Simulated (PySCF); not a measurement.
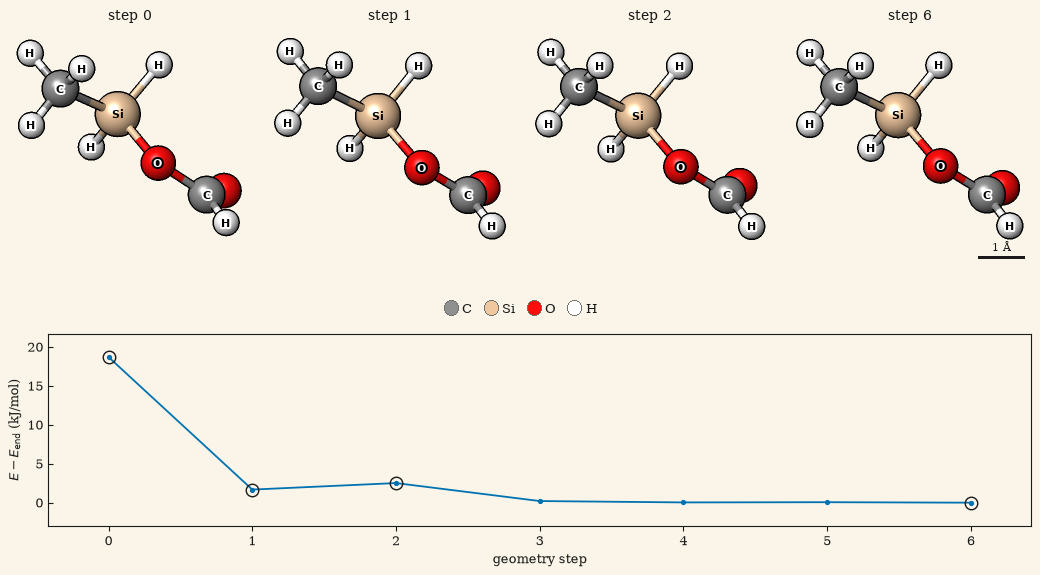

Frames of a relaxation of C2H6O2Si, marked on the history of the run. A ball-and-stick model, seen from a free direction.

The start comes from GFN2-xTB. Its atoms were then displaced at random by about 0.01 Å.

All numbers below come from PBE0-D3(BJ)/def2-SVP geometry optimisation, gas phase (PySCF). 

Describe the path.

The largest move after the best rigid fit is that of an H atom, 0.13 Å. By element the largest moves are H 0.13 Å, O 0.12 Å, Si 0.07 Å, C 0.06 Å. Some distances before and after: O–Si 1.666 → 1.728 Å, C–H 1.063 → 1.100 Å, H–Si 1.451 → 1.488 Å, C–O 1.359 → 1.327 Å. Bond angles that change, for instance: Si–O–C 123.4° → 119.1°, C–Si–O 100.1° → 104.2°, O–C–H 126.8° → 124.1°. The energy falls by 18.7 kJ/mol in 6 geometry steps. From step 0 to 1: an H atom moves most (0.18 Å), energy −17.0 kJ/mol. From step 1 to 2: an O atom moves most (0.09 Å), energy +0.84 kJ/mol. From step 2 to 6: an O atom moves most (0.07 Å), energy −2.52 kJ/mol.

Timing: the PBE0-D3(BJ)/def2-SVP geometry optimisation behind this (11 atoms in its input) needed 43 s of wall time on one thread of Arm Neoverse N1, with a peak memory of 0.42 GiB. The host was shared with other jobs.
